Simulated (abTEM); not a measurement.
# ScPd₃: tilting the beam through the 100 reflection

ScPd₃, cubic, space group Pm3̄m (No. 221), a = 4.002 Å. A beam of 300 keV electrons is tilted in steps through the Bragg condition of 100 (1.0 on the axis, a tilt of 2.46 mrad), in a multislice simulation (abTEM) with the atoms at rest. It is also turned 37 mrad off the zone axis [001], so that at the Bragg condition 64 % or more of the intensity stays in the row of reflections through the direct beam and 100.

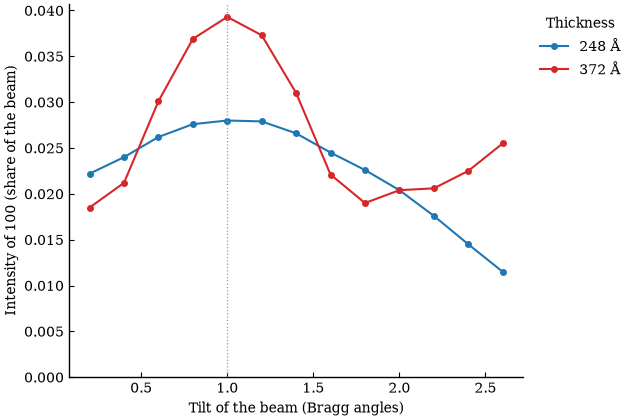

Behind 248 Å the curve is a single broad hump of 2.8 %. Behind 372 Å the highest value shown is 3.9 %, at the Bragg condition. The potential includes the change by bonding. With free atoms alone the curve for 372 Å would differ by up to 33 % of its highest value; such differences let electron diffraction measure bonding. Whether ScPd₃ takes this structure at room conditions isn't tested here.

Measured cost: 28 s on 1 thread of Arm Neoverse N1, shared host (abTEM, rocking curves, ScPd3).
